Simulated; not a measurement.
# CaHfAs2: further runs on a relaxed guess, part 3 of 4

This session takes a relaxed cell of CaHfAs2 and sets out to see whether it has a gap, which orbitals make up the states near it and how charge is shared, tighten the relaxation, test it by its phonons and get its elastic tensor.

DFT PBE, scalar-relativistic, plane waves, PAW. The steps go on from the part before.

**5. Phonon dispersion**

File input.yaml:

```yaml
crystal:
  lattice:
    - [3.9188330265, -2.89e-08, 0.0]
    - [-1.9594164883, 3.3938089686, 0.0]
    - [0.0, 0.0, 7.086013439]
  atoms:
    - { symbol: Ca, position: [0.0, 0.0, 0.0] }
    - { symbol: Hf, position: [0.0, 0.0, 0.5] }
    - { symbol: As, position: [0.3333333333, 0.6666666667, 0.7219576873] }
    - { symbol: As, position: [0.6666666667, 0.3333333333, 0.2780423127] }
basis:
  ecutwfc: 420
kpoints:
  mp_grid: { grid: [12, 12, 8] }
hamiltonian:
  xc: pbe
scf:
  occupations: { method: fermi_dirac, width: 0.15 }
output:
  eigenvalues: true
phonons:
  method: dfpt
  eigenvectors: true
  qmesh: [2, 2, 1]
  temperatures: { t_max: 1000, t_step: 100 }
  qpath:
    path:
      - [[0.0, 0.0, 0.0], [0.5, 0.0, 0.0], [0.33333333, 0.33333333, 0.0], [0.0, 0.0, 0.0], [0.0, 0.0, 0.5], [0.5, 0.0, 0.5], [0.33333333, 0.33333333, 0.5], [0.0, 0.0, 0.5]]
      - [[0.5, 0.0, 0.5], [0.5, 0.0, 0.0]]
      - [[0.33333333, 0.33333333, 0.5], [0.33333333, 0.33333333, 0.0]]
    npoints: 8
```

Launch:

```console
dft run input.yaml --threads 1 --pin off --max-ram 3072MiB --backend cpu --events-out ev --progress --plain --runs-dir out
```

Output:

```text
Warning: RAYON_NUM_THREADS=1 ignored (pool sized by the plan → 1); use --threads N
band count auto-derived: 41 (N_el = 66.0; filled up to band 33; 40 by the electrons, moments and atoms)
Engine: dft, x86_64-unknown-linux-gnu
Pseudopotentials: kind: paw
Pseudopotential: Ca, paw, valence charge 10, recommended cutoff 420 eV (normal), Ca.paw
Pseudopotential: Hf, paw, valence charge 26, recommended cutoff 420 eV (normal), Hf.paw
Pseudopotential: As, paw, valence charge 15, recommended cutoff 420 eV (normal), As.paw
Functional definition: PBE
  parameter kappa = 0.804
  parameter beta = 0.06672455060314922
  exchange = pbe_x(kappa = kappa, mu = beta*pi^2/3)
  correlation = pbe_c(beta = beta)
Crystal: 4 atoms, lattice volume = 94.242 Å³
Basis set: ecut = 420 eV, 1883 PW (Γ), exchange–correlation on 54×54×96 points (8 copies of the dense FFT grid, shifted against one another)
Bands: 41, of which v1, the nominal top of the filled ones, is band 33 counted from 1 (32 counted from 0)
Symmetry: 12 space group operations
k-points: 131 of 1152
Non-local potential: Ca, projectors of the file, l = 0: 3, l = 1: 2, l = 2: 2
Non-local potential: Hf, projectors of the file, l = 0: 3, l = 1: 2, l = 2: 2, l = 3: 3
Non-local potential: As, projectors of the file, l = 0: 2, l = 1: 2, l = 2: 3, l = 3: 1
PAW form: soft (Blöchl's): semilocal exchange-correlation on the pseudo side does not see the compensation charge
PAW one-centre angular grid: Ca, 110 points (default); XC on 64 Gauss nodes
PAW one-centre angular grid: Hf, 590 points (default); XC on 64 Gauss nodes
PAW one-centre angular grid: As, 590 points (default); XC on 64 Gauss nodes
Initial density: superposition of atomic densities (neutral atoms: chi_scale 0, normalization atom), corrected by the library's trained network
Initial wavefunctions: pseudopotential atomic-orbital guess
Functional: x = pbe(κ = 0.804, μ = 0.2195149727645171), c = pbe(β = 0.06672455060314922)
SCF iter   1: F=—  HF=-27254.813079 eV  |F-HF|=—  |Δ(HF+E_count)|=         —  Δρ=1.93e-3  dr2=1.13e-2  ethr=1.77e-3  ⟨swp⟩=7.6  Hψ=22236  notcnv=0
preconditioner: auto → LDOS  [metal: Δε(μ)=0.055 eV  Ē_g=13.554 eV  σ=0.150 eV  W_gap=0.09  n_scr=34 (ndim 8)  ℏωp=23.0 eV  f_vac=0.015  D(μ)=0.81/eV (n_scr^D=2)  β→1.0]
SCF iter   2: F=—  HF=-27254.816818 eV  |F-HF|=—  |Δ(HF+E_count)|=   3.74e-3  Δρ=1.81e-3  dr2=2.50e-2  ethr=1.71e-5  ⟨swp⟩=2.0  Hψ=7407  notcnv=0
SCF iter   3: F=—  HF=-27254.813026 eV  |F-HF|=—  |Δ(HF+E_count)|=   3.79e-3  Δρ=3.29e-4  dr2=3.24e-4  ethr=1.71e-5  ⟨swp⟩=2.0  Hψ=6229  notcnv=0
SCF iter   4: F=—  HF=-27254.812968 eV  |F-HF|=—  |Δ(HF+E_count)|=   5.81e-5  Δρ=6.46e-5  dr2=7.46e-6  ethr=4.91e-7  ⟨swp⟩=2.0  Hψ=7349  notcnv=0
SCF iter   5: F=—  HF=-27254.812964 eV  |F-HF|=—  |Δ(HF+E_count)|=   4.07e-6  Δρ=4.72e-5  dr2=1.90e-6  ethr=1.13e-8  ⟨swp⟩=2.3  Hψ=9938  notcnv=0
SCF iter   6: F=—  HF=-27254.812962 eV  |F-HF|=—  |Δ(HF+E_count)|=   1.77e-6  Δρ=1.04e-5  dr2=2.22e-7  ethr=2.89e-9  ⟨swp⟩=2.0  Hψ=9718  notcnv=0
SCF iter   7: F=—  HF=-27254.812962 eV  |F-HF|=—  |Δ(HF+E_count)|=   7.24e-8  Δρ=3.37e-6  dr2=1.71e-8  ethr=3.37e-10  ⟨swp⟩=2.0  Hψ=9710  notcnv=0
SCF iter   8: F=—  HF=-27254.812962 eV  |F-HF|=—  |Δ(HF+E_count)|=   2.20e-9  Δρ=7.74e-7  dr2=3.75e-10  ethr=2.60e-11  ⟨swp⟩=2.0  Hψ=9471  notcnv=0
SCF iter   9: F=—  HF=-27254.812962 eV  |F-HF|=—  |Δ(HF+E_count)|=  2.87e-10  Δρ=2.07e-7  dr2=2.90e-11  ethr=1.00e-12  ⟨swp⟩=2.0  Hψ=9520  notcnv=0
SCF iter  10: F=-27254.812962 eV  HF=-27254.812962 eV  |F-HF|=1.82e-11  |Δ(HF+E_count)|=  1.82e-11  Δρ=3.52e-8  dr2=7.01e-13  ethr=1.00e-12  ⟨swp⟩=5.2  Hψ=23595  notcnv=0
SCF 1 converged in 10 iterations: F = -27254.812962 eV  dr2 = 7.01e-13
phonons: the bands overlap, so this run is a metal and interpolates without the dipole-dipole term. If the crystal is really an insulator or semiconductor, its LO-TO splitting is missing
NSCF: frozen V_eff on 131 k-points
NSCF: frozen V_eff on 320 k-points
DFPT response loops at q = (0, 0, 0) (fractional): preconditioner auto → Kerker (q_TF=auto, 2.571 Å⁻¹) (partly filled bands, converged f_vac=0.017); β = 1.00, the filter's whole step (`scf.mixing.beta` (0.50) is not read by the response loops under this deck's `scf.mixing.preconditioner`; to damp them name `kerker` or `kerker_dos`, under which they read `scf.mixing.beta`, and type it under 1.00, their step now; both keys bind the ground state too); Broyden in place of MSR1
the response loops of the zone centre start from zero, take more passes and end by a threshold: the memory limit or budget leaves too little room for the subspace of the ground state's own states beside the solves, or none could be made (phonons.method)
NSCF: frozen V_eff on 640 k-points
DFPT response loops at q = (0, -0.5, 0) (fractional): mixed as the last ones told, above
phonons.qmesh, q = [0.0000, -0.5000, 0.0000]: its response loops start from zero, take more passes and end by a threshold: the memory limit or budget leaves too little room for the subspace of the ground state's own states beside the solves, or none could be made (phonons.method)
SCF converged after 10 iterations
Free energy (F): -27254.812962 eV
Harris-Foulkes:  -27254.812962 eV  (|F-HF|=1.82e-11)
Internal energy: -27254.749153 eV  (E = F + TS)
E sigma→0 (E₀):  -27254.781057 eV
Entropy (-TS):   -0.063809 eV (-15.952 meV/atom)
Fermi energy:    11.542145 eV
--- Per-component energies (eV) ---
  E_band       = -702.805343
  E_kinetic    = 906.870474
  E_local      = -11478.295700  (includes V_loc(G=0)·N_el)
  E_nonlocal   = -2522.205630
  E_hartree    = 5581.464442
  E_xc         = -596.370710
  E_vxc        = -596.913608  (∫ρ·V_xc dr)
  E_paw        = -11455.436197  (= ΣΔE_a)
  E_vpaw       = 1824.810191  (= ΣTr[D̂ρ^β])
  E_aug_tail   = 0.000008  (compensation charges beyond the density's cutoff)
  E_ewald      = -7690.775840
  E_smearing   = -0.063809  (= −TS)
  E_closure    = 0.000000  (closes the sum)
  Σ components = -27254.812962   (vs F -27254.812962, Δ=0.00e0)
--- Band table (eV; the first three rows and the last of 131) ---
  k-point 0: bands = ["-51.1092", "-29.1872", "-23.1129", "-23.1129", "-23.1087", "-23.1087", "-23.1009", "-23.1009", "-23.1006", "-23.1006", "-23.0970", "-23.0970", "-19.7197", "-19.7197", "-19.7003", "-10.2183", "-10.2007", "-10.2007", "-1.1097", "-1.0839", "-1.0779", "-1.0691", "-1.0691", "-1.0599", "-1.0599", "-0.0079", "1.5192", "6.6688", "9.4732", "9.4732", "11.4964", "11.5938", "12.3175", "12.3175", "12.6517", "12.6517", "14.0715", "14.0715", "14.8340", "15.8214", "15.8898"]
  k-point 1: bands = ["-51.1092", "-29.1872", "-23.1129", "-23.1129", "-23.1087", "-23.1087", "-23.1009", "-23.1009", "-23.1005", "-23.1005", "-23.0971", "-23.0969", "-19.7197", "-19.7197", "-19.7002", "-10.2188", "-10.2007", "-10.2007", "-1.1098", "-1.0839", "-1.0780", "-1.0691", "-1.0691", "-1.0600", "-1.0600", "0.0201", "1.4668", "6.7848", "9.4923", "9.4923", "10.8899", "12.0628", "12.1680", "12.1680", "12.6883", "12.6883", "14.2597", "14.2597", "14.9472", "15.7310", "15.8341"]
  k-point 2: bands = ["-51.1092", "-29.1872", "-23.1129", "-23.1129", "-23.1087", "-23.1087", "-23.1009", "-23.1009", "-23.1005", "-23.1005", "-23.0971", "-23.0969", "-19.7197", "-19.7197", "-19.7001", "-10.2201", "-10.2007", "-10.2007", "-1.1100", "-1.0839", "-1.0781", "-1.0691", "-1.0691", "-1.0600", "-1.0600", "0.0957", "1.3347", "7.1051", "9.5413", "9.5413", "10.1598", "11.8951", "11.8951", "12.4818", "12.7421", "12.7421", "14.6683", "14.6683", "14.7997", "15.7537", "15.7537"]
  k-point 130: bands = ["-51.1071", "-29.1760", "-23.1122", "-23.1114", "-23.1114", "-23.1085", "-23.1001", "-23.0997", "-23.0997", "-23.0996", "-23.0956", "-23.0956", "-19.7769", "-19.7769", "-19.6774", "-10.2903", "-10.2903", "-10.1849", "-1.0958", "-1.0956", "-1.0715", "-1.0715", "-1.0652", "-1.0652", "-1.0598", "1.6414", "1.6414", "7.8396", "8.1049", "8.1049", "9.1283", "9.4491", "9.4491", "13.2512", "13.2512", "13.2957", "15.0952", "15.0952", "15.9342", "16.1295", "16.1295"]
--- Phonons (Γ-DFPT): 6 representative perturbations + reference (Σ response iterations 54) ---
  ASR residual: 3.412e-4 → 0.000e0 eV/Å²; symmetrization residual: 1.880e-5 eV/Å²
  ASR residual per site (eV/Å²): 2.49e-4 3.41e-4 1.47e-4 1.47e-4
  Γ frequencies (cm⁻¹): 0.00 0.00 0.00 93.43 93.43 144.05 144.05 156.83 156.83 179.40 197.32 227.70
--- Phonons (arbitrary-q DFPT): 2 irreducible q on the 2×2×1 mesh ---
  q = [0.0000, 0.0000, 0.0000] (star 1, of the zone-centre solve; hermiticity 3.09e-6, symmetrization 1.66e-7): -0.00 0.00 0.00 93.43 93.43 144.05 144.05 156.83 156.83 179.40 197.32 227.70
  q = [0.0000, -0.5000, 0.0000] (star 3, 9 solved perturbations on 320 of 1152 k-point pairs; hermiticity 9.76e-6, symmetrization 2.85e-7): 63.53 85.83 96.66 99.82 145.04 149.69 164.68 170.41 178.45 184.32 211.70 217.35
  sum rule: each row above includes the acoustic sum rule's correction from the zone centre's row sums; it moved no ω² by more than (1.30 cm⁻¹)²
  mesh force constants: q→R imaginary residual 1.51e-17; ASR residual 3.412e-4 → 0.000e0 eV/Å²; symmetrization residual 5.329e-15 eV/Å²
  interpolated dispersion: 75 rows × 12 modes
  density of states and harmonic sums: on the 18×18×9 q-mesh, interpolated from the force constants of a 2×2×1 supercell (no non-analytic term)
  largest difference from the sums on the solved wave vectors: F 1.50e-1 eV, S 2.15e-4 and C_V 6.45e-5 eV/K
  zero-point energy: 0.106694 eV/cell   skipped modes (ω ≤ 0): 3   left out of the sums: 8.57e-5 of the cell's modes: C_V's classical limit lies that fraction below 3 k_B per atom; for a crystal, a wire or a layer, F and S can be off by more, and a phonons.interpolated_qmesh denser along its periods is the remedy for the sampling
```

It took 31 min on 1 thread of AMD EPYC 9R45 (Zen 5), shared host; peak memory 2.3 GiB.

Frequencies at the path's corners, from the force constants of the 2×2×1 mesh (cm⁻¹):

```
point                                    frequencies
    M   64 86 97 100 145 150 165 170 178 184 212 217
    K   89 89 89 142 143 143 160 175 175 198 198 212
    A   41 41 75 100 100 117 117 169 169 180 180 229
    L  64 89 110 118 126 149 166 167 178 182 213 215
    H   90 93 93 142 151 151 161 161 166 202 202 207
```

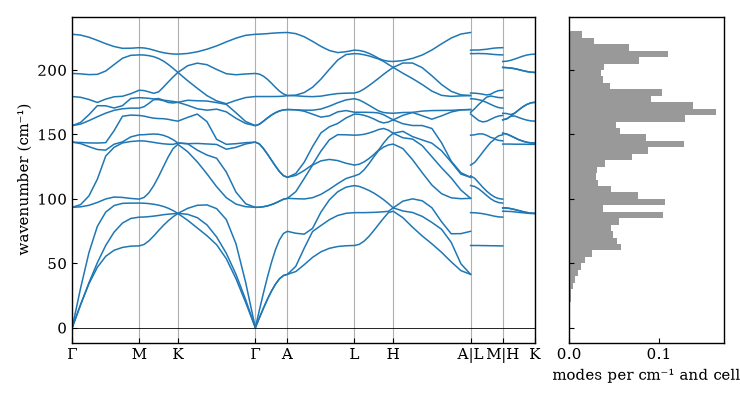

Phonon dispersion and density of states; imaginary frequencies are drawn below zero.

Harmonic thermodynamics from phthermo.tsv, per atom:

| T (K) | F_vib (meV) | S (k_B) | C_V (k_B) |
| --- | --- | --- | --- |
| 0 | 26.7 | 0.00 | 0.00 |
| 100 | 21.8 | 1.54 | 2.11 |
| 200 | 0.6 | 3.25 | 2.73 |
| 300 | -32.6 | 4.39 | 2.87 |
| 400 | -74.2 | 5.22 | 2.93 |
| 500 | -122.1 | 5.88 | 2.95 |
| 600 | -175.2 | 6.42 | 2.97 |
| 700 | -232.5 | 6.88 | 2.98 |
| 800 | -293.6 | 7.28 | 2.98 |
| 900 | -357.8 | 7.63 | 2.99 |
| 1000 | -424.9 | 7.94 | 2.99 |

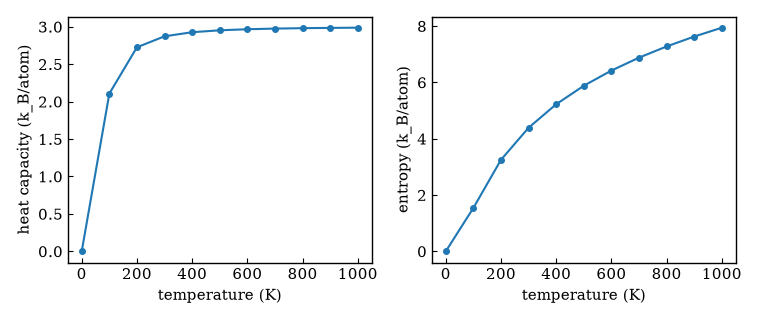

Harmonic heat capacity and entropy; the classical limit of the heat capacity is 3 k_B.

(Part 3 of 4 ends here.)
